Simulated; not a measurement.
Geometry relaxation, with input and output: Si$_{32}$FC$_{32}$ (part 1 of 3)

Si$_{32}$FC$_{32}$ (defect cell, 65 atoms in the cell), computed with DFT, PBEsol, PAW, plane waves.

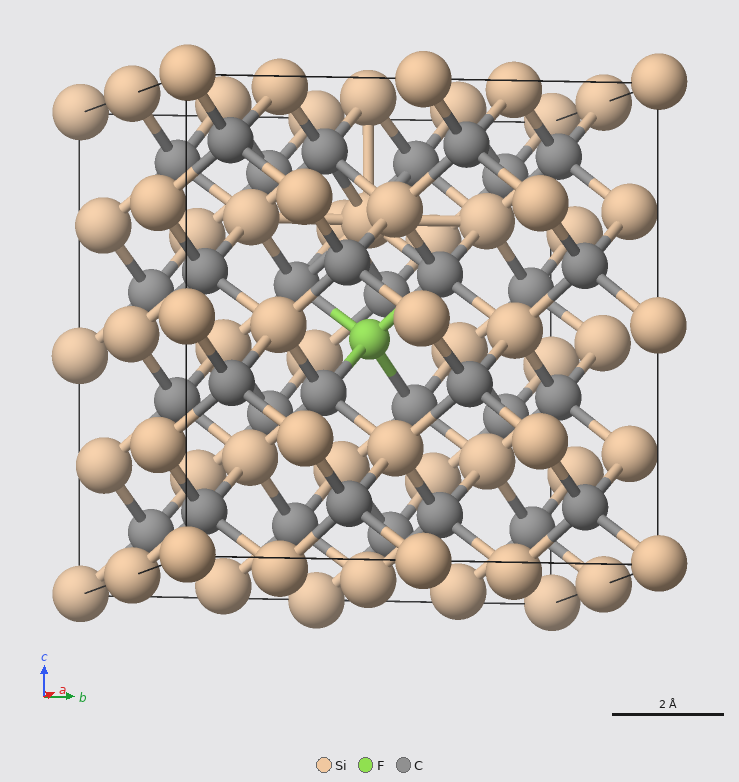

The structure as given in the input (ball-and-stick view of the cell of the calculation, seen at an oblique angle).

### Results in brief

| quantity | value |
| --- | --- |
| outcome | converged |
| electrons treated | 263 |
| free energy | −28593.4620 eV |
| Fermi energy | 11.283 eV |
| net moment of the cell | 1.00 μB |
| largest force (length of the vector) at the end | 0.016 eV/Å |
| hardware | 8 threads of Arm Neoverse-V2, 14 GiB of memory available, shared host |
| wall time | 2.3 min (CPU time 18 min) |
| peak memory | 1.7 GiB |

### Notes

Warnings of the run: some starting moments were not kept. The k-point mesh is coarse for a cell of this size, so the results may not be converged.

### The input
```yaml
crystal:
  lattice:
    - [8.713706, 0.000000, 0.000000]
    - [0.000000, 8.713706, 0.000000]
    - [0.000000, 0.000000, 8.713706]
  atoms:
    - { symbol: Si, position: [0.997641, 0.003273, 0.003555] }
    - { symbol: Si, position: [0.002860, 0.000669, 0.497134] }
    - { symbol: Si, position: [0.003458, 0.502101, 0.998934] }
    - { symbol: Si, position: [0.997054, 0.499859, 0.502709] }
    - { symbol: Si, position: [0.497463, 0.999319, 0.000874] }
    - { symbol: Si, position: [0.495482, 0.997472, 0.501718] }
    - { symbol: Si, position: [0.497597, 0.499694, 0.001054], spin: 0.077 }
    - { symbol: Si, position: [0.246776, 0.249405, 0.003714] }
    - { symbol: Si, position: [0.248008, 0.249544, 0.499138] }
    - { symbol: Si, position: [0.251597, 0.746509, 0.001130] }
    - { symbol: Si, position: [0.254574, 0.748886, 0.501864] }
    - { symbol: Si, position: [0.749215, 0.255355, 0.999170] }
    - { symbol: Si, position: [0.749388, 0.252364, 0.505186] }
    - { symbol: Si, position: [0.749438, 0.751751, 0.002037] }
    - { symbol: Si, position: [0.749591, 0.753610, 0.502555] }
    - { symbol: Si, position: [0.251697, 0.995328, 0.249019] }
    - { symbol: Si, position: [0.249341, 0.994240, 0.747429] }
    - { symbol: Si, position: [0.251317, 0.499208, 0.250747] }
    - { symbol: Si, position: [0.255064, 0.504868, 0.751371], spin: 0.077 }
    - { symbol: Si, position: [0.749298, 0.997536, 0.251036] }
    - { symbol: Si, position: [0.748953, 0.997039, 0.753522] }
    - { symbol: Si, position: [0.749686, 0.500253, 0.253457] }
    - { symbol: Si, position: [0.749278, 0.499194, 0.749048], spin: 0.077 }
    - { symbol: Si, position: [0.000451, 0.252027, 0.248725] }
    - { symbol: Si, position: [0.002489, 0.249750, 0.750383] }
    - { symbol: Si, position: [0.999744, 0.750304, 0.252116] }
    - { symbol: Si, position: [0.006113, 0.749759, 0.745698] }
    - { symbol: Si, position: [0.498888, 0.248861, 0.249939] }
    - { symbol: Si, position: [0.495635, 0.252149, 0.749463], spin: 0.077 }
    - { symbol: Si, position: [0.496875, 0.752115, 0.251444] }
    - { symbol: Si, position: [0.501526, 0.750307, 0.749785], spin: 0.077 }
    - { symbol: Si, position: [0.497110, 0.500896, 0.747506], spin: 0.077 }
    - { symbol: F, position: [0.498813, 0.502272, 0.500217], spin: 0.077 }
    - { symbol: C, position: [0.123630, 0.124267, 0.123597] }
    - { symbol: C, position: [0.124678, 0.124155, 0.621491] }
    - { symbol: C, position: [0.126407, 0.631724, 0.127237] }
    - { symbol: C, position: [0.127434, 0.623191, 0.626251] }
    - { symbol: C, position: [0.627803, 0.122587, 0.124664] }
    - { symbol: C, position: [0.625170, 0.124691, 0.624321] }
    - { symbol: C, position: [0.626839, 0.622536, 0.127067] }
    - { symbol: C, position: [0.625117, 0.623086, 0.626617], spin: 0.077 }
    - { symbol: C, position: [0.371751, 0.373499, 0.121380] }
    - { symbol: C, position: [0.370829, 0.377340, 0.621581], spin: 0.077 }
    - { symbol: C, position: [0.375354, 0.875849, 0.122471] }
    - { symbol: C, position: [0.372708, 0.873764, 0.618532] }
    - { symbol: C, position: [0.876454, 0.373821, 0.125584] }
    - { symbol: C, position: [0.874781, 0.369861, 0.626449] }
    - { symbol: C, position: [0.873455, 0.874610, 0.127781] }
    - { symbol: C, position: [0.878126, 0.872930, 0.628557] }
    - { symbol: C, position: [0.374446, 0.122711, 0.376702] }
    - { symbol: C, position: [0.377067, 0.123461, 0.869434] }
    - { symbol: C, position: [0.371252, 0.627297, 0.371354], spin: 0.077 }
    - { symbol: C, position: [0.376374, 0.629192, 0.876667], spin: 0.077 }
    - { symbol: C, position: [0.870662, 0.125846, 0.372365] }
    - { symbol: C, position: [0.872648, 0.122838, 0.875962] }
    - { symbol: C, position: [0.876973, 0.629087, 0.378645] }
    - { symbol: C, position: [0.875572, 0.622589, 0.875777] }
    - { symbol: C, position: [0.126884, 0.376034, 0.374006] }
    - { symbol: C, position: [0.122599, 0.375064, 0.873489] }
    - { symbol: C, position: [0.128298, 0.876073, 0.376627] }
    - { symbol: C, position: [0.132153, 0.873631, 0.874856] }
    - { symbol: C, position: [0.627916, 0.375631, 0.376066], spin: 0.077 }
    - { symbol: C, position: [0.629672, 0.377499, 0.877127], spin: 0.077 }
    - { symbol: C, position: [0.625330, 0.874084, 0.375886] }
    - { symbol: C, position: [0.623868, 0.875431, 0.876063] }
  symmetry: { detect: false }
kpoints:
  mp_grid: { grid: [1, 1, 1], shift: [0.25, 0.25, 0.25] }
hamiltonian:
  xc: pbesol
magnetization:
  spin_polarized: true
scf:
  occupations: { method: fermi_dirac, width: 0.01 }
relax:
  f_tol: 0.03
  max_steps: 80
  escape_saddle: false
  adjacent_minimum: "off"
output:
  forces: true
  eigenvalues: true
  populations: true
```

Launched with:
```bash
dft run in.yaml --threads 8 --pin off --max-ram 13300MiB --runs-dir r --events-out ev --progress --plain
```

### Log
```
Pseudopotentials: kind: paw
Functional definition: PBEsol
  exchange = pbesol_x
  correlation = pbesol_c
Crystal: 65 atoms, lattice volume = 661.620 Å³
Basis set: ecut = 420 eV, 13037 PW (Γ), exchange–correlation on 120×120×120 points (8 copies of the dense FFT grid, shifted against one another)
Bands: 198, of which v1, the nominal top of the filled ones, is band 132 counted from 1 (131 counted from 0)
Symmetry: 1 space group operations
k-points: 1
Non-local potential: Si, projectors of the file, l = 0: 2, l = 1: 2, l = 2: 2
Non-local potential: F, projectors of the file, l = 0: 2, l = 1: 2, l = 2: 1
Non-local potential: C, projectors of the file, l = 0: 2, l = 1: 2, l = 2: 1
PAW form: soft (Blöchl's): semilocal exchange-correlation on the pseudo side does not see the compensation charge
PAW frozen core: Si, regenerated for the run's functional, and the local potential with it (the file was generated under x = pbe(κ = 0.804, μ = 0.2195149727645171), c = pbe(β = 0.06672455060314922))
PAW frozen core: F, regenerated for the run's functional, and the local potential with it (the file was generated under x = pbe(κ = 0.804, μ = 0.2195149727645171), c = pbe(β = 0.06672455060314922))
PAW frozen core: C, regenerated for the run's functional, and the local potential with it (the file was generated under x = pbe(κ = 0.804, μ = 0.2195149727645171), c = pbe(β = 0.06672455060314922))
PAW one-centre angular grid: Si, 110 points (default); XC on 64 Gauss nodes
PAW one-centre angular grid: F, 110 points (default); XC on 64 Gauss nodes
PAW one-centre angular grid: C, 110 points (default); XC on 64 Gauss nodes
Initial density: superposition of atomic densities (chi_scale 0.1, normalization cell, long waves kept (reshape's long-wave potential 0.93 eV rms))
Starting moments: Σ|m| = 1.001 μB on 13 of 65 sites
Initial wavefunctions: pseudopotential atomic-orbital guess
Functional: x = pbesol(κ = 0.804, μ = 0.12345679012345678), c = pbesol(β = 0.046)
SCF iter   1: F=—  HF=-28678.321567 eV  |F-HF|=—  |Δ(HF+E_count)|=         —  Δρ=1.10e-1 (↑1.10e-1 ↓1.09e-1)  dr2=4.91e2  dr2_m=1.67e-2  M=0.630 μB ∫|m|=0.653 μB  β_m=0.30  ethr=3.10e-3  ⟨swp⟩=6.0  Hψ=1832  notcnv=0  defer=74
preconditioner: auto → Kerker (q_TF=auto, 2.339 Å⁻¹)  [metal: Δε(μ)=0.021 eV  Ē_g=12.767 eV  σ=0.010 eV  W_gap=0.47  n_scr=146 (ndim 8)  ℏωp=23.4 eV  f_vac=0.000  D(μ)=51.57/eV (n_scr^D=618)]
spin=Collinear: Kerker preconditioning applied to the charge; magnetization (m = ρ↑ − ρ↓) channel mixes plain (no charge-response kernel on spin).
SCF iter   2: F=—  HF=-28606.477789 eV  |F-HF|=—  |Δ(HF+E_count)|=    7.18e1  Δρ=4.76e-2 (↑4.74e-2 ↓4.76e-2)  dr2=1.07e2  dr2_m=1.15e-2  M=0.577 μB ∫|m|=0.641 μB  β_m=0.30  ethr=3.10e-3  ⟨swp⟩=11.0  Hψ=1514  notcnv=0  defer=122
preconditioner: auto → Resta (q_TF=auto, 2.339 Å⁻¹)  ε∞=4.5  [insulator: Δε(μ)=0.026 eV  Ē_g=12.397 eV  σ=0.010 eV  W_gap=0.58  n_scr=146 (ndim 8)  ℏωp=23.3 eV  f_vac=0.000  D(μ)=33.34/eV (n_scr^D=304)  ε∞_Penn≈4.5]
spin=Collinear: Resta preconditioning applied to the charge; magnetization (m = ρ↑ − ρ↓) channel mixes plain (no charge-response kernel on spin).
SCF iter   3: F=—  HF=-28585.591509 eV  |F-HF|=—  |Δ(HF+E_count)|=    2.09e1  Δρ=2.68e-2 (↑2.65e-2 ↓2.68e-2)  dr2=2.16e1  dr2_m=5.71e-3  M=0.869 μB ∫|m|=0.885 μB  β_m=0.30  ethr=3.10e-3  ⟨swp⟩=7.0  Hψ=988  notcnv=0  defer=122
SCF iter   4: F=—  HF=-28580.553764 eV  |F-HF|=—  |Δ(HF+E_count)|=    5.04e0  Δρ=1.63e-2 (↑1.63e-2 ↓1.60e-2)  dr2=1.36e1  dr2_m=5.28e-3  M=0.889 μB ∫|m|=0.922 μB  β_m=0.30  ethr=3.10e-3  ⟨swp⟩=9.5  Hψ=1212  notcnv=0  defer=121
SCF iter   5: F=—  HF=-28579.698781 eV  |F-HF|=—  |Δ(HF+E_count)|=   8.55e-1  Δρ=1.38e-2 (↑1.38e-2 ↓1.29e-2)  dr2=4.25e0  dr2_m=1.76e-2  M=0.941 μB ∫|m|=0.986 μB  β_m=0.30  ethr=3.10e-3  ⟨swp⟩=3.5  Hψ=401  notcnv=0  defer=120
SCF iter   6: F=—  HF=-28579.256120 eV  |F-HF|=—  |Δ(HF+E_count)|=   4.43e-1  Δρ=6.89e-3 (↑6.89e-3 ↓5.94e-3)  dr2=2.24e0  dr2_m=8.80e-3  M=0.941 μB ∫|m|=0.978 μB  β_m=0.30  ethr=1.62e-3  ⟨swp⟩=5.0  Hψ=654  notcnv=0  defer=120
SCF iter   7: F=—  HF=-28579.115842 eV  |F-HF|=—  |Δ(HF+E_count)|=   1.40e-1  Δρ=4.71e-3 (↑4.71e-3 ↓4.69e-3)  dr2=1.15e0  dr2_m=7.99e-3  M=1.061 μB ∫|m|=1.106 μB  β_m=0.30  ethr=8.52e-4  ⟨swp⟩=2.0  Hψ=372  notcnv=0  defer=120
SCF iter   8: F=—  HF=-28579.053597 eV  |F-HF|=—  |Δ(HF+E_count)|=   6.22e-2  Δρ=2.41e-3 (↑2.41e-3 ↓2.00e-3)  dr2=1.62e-1  dr2_m=3.53e-3  M=1.010 μB ∫|m|=1.079 μB  β_m=0.30  ethr=4.37e-4  ⟨swp⟩=4.0  Hψ=298  notcnv=0  defer=120
SCF iter   9: F=—  HF=-28579.062324 eV  |F-HF|=—  |Δ(HF+E_count)|=   8.73e-3  Δρ=2.51e-3 (↑2.51e-3 ↓2.48e-3)  dr2=3.07e-1  dr2_m=3.90e-3  M=1.010 μB ∫|m|=1.092 μB  β_m=0.30  ethr=6.15e-5  ⟨swp⟩=4.5  Hψ=315  notcnv=0  defer=123
SCF iter  10: F=—  HF=-28579.057681 eV  |F-HF|=—  |Δ(HF+E_count)|=   4.64e-3  Δρ=2.54e-3 (↑1.73e-3 ↓2.54e-3)  dr2=1.60e-1  dr2_m=9.30e-3  M=1.196 μB ∫|m|=1.259 μB  β_m=0.30  ethr=6.15e-5  ⟨swp⟩=4.0  Hψ=411  notcnv=0  defer=120
SCF iter  11: F=—  HF=-28579.053619 eV  |F-HF|=—  |Δ(HF+E_count)|=   4.06e-3  Δρ=1.25e-3 (↑9.68e-4 ↓1.25e-3)  dr2=4.53e-3  dr2_m=6.70e-3  M=1.225 μB ∫|m|=1.300 μB  β_m=0.30  ethr=6.08e-5  ⟨swp⟩=2.5  Hψ=283  notcnv=0  defer=120
SCF iter  12: F=—  HF=-28579.056082 eV  |F-HF|=—  |Δ(HF+E_count)|=   2.46e-3  Δρ=1.35e-3 (↑9.77e-4 ↓1.35e-3)  dr2=2.62e-3  dr2_m=8.00e-3  M=1.305 μB ∫|m|=1.384 μB  β_m=0.30  ethr=1.72e-6  ⟨swp⟩=3.5  Hψ=584  notcnv=0  defer=120
SCF iter  13: F=—  HF=-28579.059238 eV  |F-HF|=—  |Δ(HF+E_count)|=   3.16e-3  Δρ=1.21e-3 (↑1.21e-3 ↓9.21e-4)  dr2=4.56e-3  dr2_m=6.52e-3  M=1.319 μB ∫|m|=1.416 μB  β_m=0.30  ethr=9.96e-7  ⟨swp⟩=3.0  Hψ=521  notcnv=0  defer=120
SCF iter  14: F=—  HF=-28579.061889 eV  |F-HF|=—  |Δ(HF+E_count)|=   2.65e-3  Δρ=1.46e-3 (↑1.06e-3 ↓1.46e-3)  dr2=2.99e-3  dr2_m=9.44e-3  M=1.436 μB ∫|m|=1.524 μB  β_m=0.30  ethr=9.96e-7  ⟨swp⟩=2.5  Hψ=551  notcnv=0  defer=120
SCF iter  15: F=—  HF=-28579.065122 eV  |F-HF|=—  |Δ(HF+E_count)|=   3.23e-3  Δρ=1.17e-3 (↑1.17e-3 ↓7.52e-4)  dr2=3.65e-3  dr2_m=5.42e-3  M=1.382 μB ∫|m|=1.503 μB  β_m=0.30  ethr=9.96e-7  ⟨swp⟩=3.0  Hψ=563  notcnv=0  defer=120
Mixer restart at iter 15: flushing history
spin-set hold released at iteration 15 (site moments' squared step at or under half its running peak, from the soft ceiling on): the magnetisation degrees of freedom join the quasi-Newton model from the next iteration; the mixer history was flushed
SCF iter  16: F=—  HF=-28579.068333 eV  |F-HF|=—  |Δ(HF+E_count)|=   3.21e-3  Δρ=2.06e-3 (↑9.76e-4 ↓2.06e-3)  dr2=2.27e-2  dr2_m=1.33e-2  M=1.636 μB ∫|m|=1.708 μB  β_m=0.65  ethr=9.96e-7  ⟨swp⟩=3.0  Hψ=430  notcnv=0  defer=120  recentre
SCF iter  17: F=—  HF=-28579.072711 eV  |F-HF|=—  |Δ(HF+E_count)|=   4.38e-3  Δρ=1.85e-3 (↑1.23e-3 ↓1.85e-3)  dr2=1.32e-2  dr2_m=1.34e-2  M=1.759 μB ∫|m|=1.824 μB  β_m=0.47  ethr=9.96e-7  ⟨swp⟩=3.0  Hψ=552  notcnv=0  defer=120
SCF iter  18: F=—  HF=-28579.083644 eV  |F-HF|=—  |Δ(HF+E_count)|=   1.09e-2  Δρ=2.59e-3 (↑1.21e-3 ↓2.59e-3)  dr2=5.50e-2  dr2_m=1.82e-2  M=2.193 μB ∫|m|=2.230 μB  β_m=0.26  ethr=9.96e-7  ⟨swp⟩=5.0  Hψ=591  notcnv=0  defer=120  recentre
SCF iter  19: F=-28578.920024 eV  HF=-28579.088487 eV  |F-HF|=1.68e-1  |Δ(HF+E_count)|=   4.84e-3  Δρ=2.45e-3 (↑2.45e-3 ↓1.39e-3)  dr2=1.83e-1  dr2_m=3.48e-3  M=1.592 μB ∫|m|=1.701 μB  β_m=0.08  ethr=9.96e-7  ⟨swp⟩=5.0  Hψ=750  notcnv=0  defer=120
SCF iter  20: F=-28579.082718 eV  HF=-28579.088505 eV  |F-HF|=5.79e-3  |Δ(HF+E_count)|=   1.87e-5  Δρ=2.16e-3 (↑1.67e-3 ↓2.16e-3)  dr2=2.54e-2  dr2_m=1.93e-2  M=2.436 μB ∫|m|=2.472 μB  β_m=0.42  ethr=9.96e-7  ⟨swp⟩=4.5  Hψ=667  notcnv=0  defer=120
at 2 of the mixer's solves, the last at iteration 20, it left a direction of its history that read negative out of its fit and stepped the other way along it
relax step   1: F+E_penalty+E_count = -28579.12664549 eV  Δ(F+E_penalty+E_count) = +0.000e0 eV  max|allowed force component| = 6.875e0 eV/Å  Δτ_max = 0.0000 Å  (28 SCF iters, dr2 threshold 2.25e-5 eV, accepted)
Initial density: handed on by an earlier stage of this run
Starting moments: Σ|m| = 1.001 μB on 13 of 65 sites; this step starts from the density that it was given
Initial wavefunctions: those handed on with the density
preconditioner: auto → Resta (q_TF=auto, 2.339 Å⁻¹)  ε∞=4.9  [insulator: Δε(μ)=0.037 eV  Ē_g=11.867 eV  σ=0.010 eV  W_gap=0.72  n_scr=146 (ndim 8)  ℏωp=23.3 eV  f_vac=0.000  D(μ)=23.85/eV (n_scr^D=178)  ε∞_Penn≈4.9]
spin=Collinear: Resta preconditioning applied to the charge; magnetization (m = ρ↑ − ρ↓) channel mixes plain (no charge-response kernel on spin).
relax step   2: F+E_penalty+E_count = -28584.46344707 eV  Δ(F+E_penalty+E_count) = -5.337e0 eV  max|allowed force component| = 4.970e0 eV/Å  Δτ_max = 0.1955 Å  (12 SCF iters, dr2 threshold 1.00e-4 eV, accepted)
preconditioner: auto → Resta (q_TF=auto, 2.339 Å⁻¹)  ε∞=4.9  [insulator: Δε(μ)=0.146 eV  Ē_g=11.873 eV  σ=0.010 eV  W_gap=1.00  n_scr=146 (ndim 8)  ℏωp=23.3 eV  f_vac=0.000  D(μ)=0.13/eV (n_scr^D=0)  ε∞_Penn≈4.9]
spin=Collinear: Resta preconditioning applied to the charge; magnetization (m = ρ↑ − ρ↓) channel mixes plain (no charge-response kernel on spin).
the starting moments were not kept: 3 of 13 ended reversed and 8 kept their direction, counting a site from 0.1 of the cell's largest site moment. The largest reversed, site 40 (counted from 0, in the order of the report's site_moments_mub), started with +0.077 μB and closes at -4.3e-3 μB in its sphere.
relax step   3: F+E_penalty+E_count = -28587.07351346 eV  Δ(F+E_penalty+E_count) = -2.610e0 eV  max|allowed force component| = 3.062e0 eV/Å  Δτ_max = 0.1953 Å  (10 SCF iters, dr2 threshold 1.00e-4 eV, accepted)
preconditioner: auto → Resta (q_TF=auto, 2.339 Å⁻¹)  ε∞=4.8  [insulator: Δε(μ)=0.152 eV  Ē_g=11.899 eV  σ=0.010 eV  W_gap=1.00  n_scr=146 (ndim 8)  ℏωp=23.3 eV  f_vac=0.000  D(μ)=0.10/eV (n_scr^D=0)  ε∞_Penn≈4.8]
spin=Collinear: Resta preconditioning applied to the charge; magnetization (m = ρ↑ − ρ↓) channel mixes plain (no charge-response kernel on spin).
the starting moments were not kept: 2 of 13 ended reversed and 8 kept their direction, counting a site from 0.1 of the cell's largest site moment. The largest reversed, site 40 (counted from 0, in the order of the report's site_moments_mub), started with +0.077 μB and closes at -4.7e-3 μB in its sphere.
```
